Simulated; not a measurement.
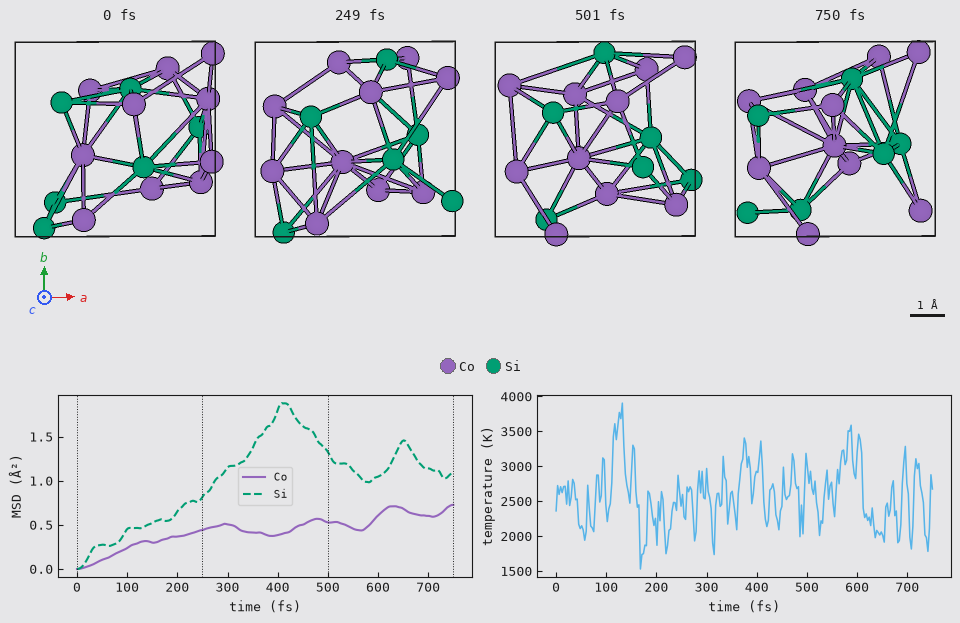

First-principles dynamics of an amorphous cell of composition Co$_{5}$Si$_{3}$ (16 atoms in the cell), 750 fs long. Frames and the history of the run. Style: ball-and-stick. Shown: the simulation cell, along the c axis. Atoms that leave the cell re-enter on the other side. Bonds to atoms that aren't drawn are left out.

All numbers below come from DFT PBE, scalar-relativistic, plane waves, PAW. Run with plane-wave cutoff 420 eV; k-point mesh 1 × 1 × 1; Fermi-Dirac smearing 0.217 eV; volume 1.05 times that of the reference cell; set temperature 2520 K; time step 3 fs.

Question: What do the frames and curves show?

Answer: In the second half of the run the atoms are, in the root-mean-square, this far from where they began (common drift taken out): Si 1.15 Å, Co 0.74 Å. Against the typical shortest distance between atoms in the first frame, about 2.1 Å these are large excursions, but over 750 fs one can't yet tell strong vibration from the start of diffusion. Bond changes: 5 Si–Si contacts open and close in turn; 5 Si–Si bonds break between 87 fs and 747 fs; 7 Si–Si bonds form between 255 fs and 678 fs. Over the second half the temperature averages 2622 K (spread ±428 K). The potential energy still changes at the end, so equilibrium isn't shown. The potential energy in the second half lies on average 59.1 meV per atom above the first frame. The mean pressure there is −1.5 GPa.

Limits of the set-up: the periodic images lie only 5.9 Å apart, so the values are limited by the cell's size.

Cost: 3.8 min on 2 threads of AMD EPYC 9R45 96-Core Processor (Zen 5), on a shared host, peak memory 0.54 GiB.
